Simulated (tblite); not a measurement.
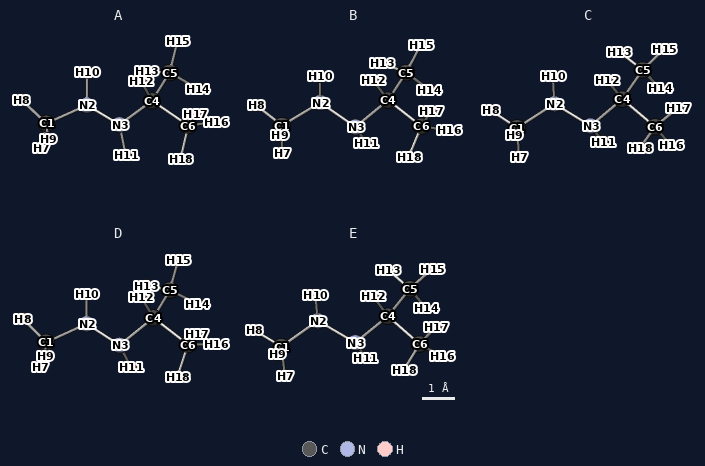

5 geometries from one relaxation of C4H12N2, in shuffled order. Style: ball-and-stick. Shown at a tilt.

Level of theory: tblite 0.8.0, GFN2-xTB geometry optimisation, gas phase. 

Order the frames from highest to lowest energy.

A, D, B, E, C. They are steps 0, 15, 32, 48, 104, at +28.4 kcal/mol, +5.47 kcal/mol, +2.61 kcal/mol, +0.88 kcal/mol relative to the last. The energy falls by 28.4 kcal/mol in 104 geometry steps. The atom that moves furthest after the best rigid fit is H16 (0.89 Å). By element the largest moves are H 0.89 Å, C 0.15 Å, N 0.09 Å. Near-neighbour distances that change, for instance: N2–N3 1.340 → 1.454 Å, N2–H10 1.073 → 1.019 Å, C4–H12 1.131 → 1.099 Å, N3–C4 1.422 → 1.451 Å. Bond angles that change, for instance: N2–N3–H11 120.3° → 105.7°, C4–N3–H11 117.9° → 109.3°, N3–C4–C6 115.3° → 107.9°. Groups turn about C4–C6 by about 45°, C4–C5 by about 35°, C1–N2 by about 30°.
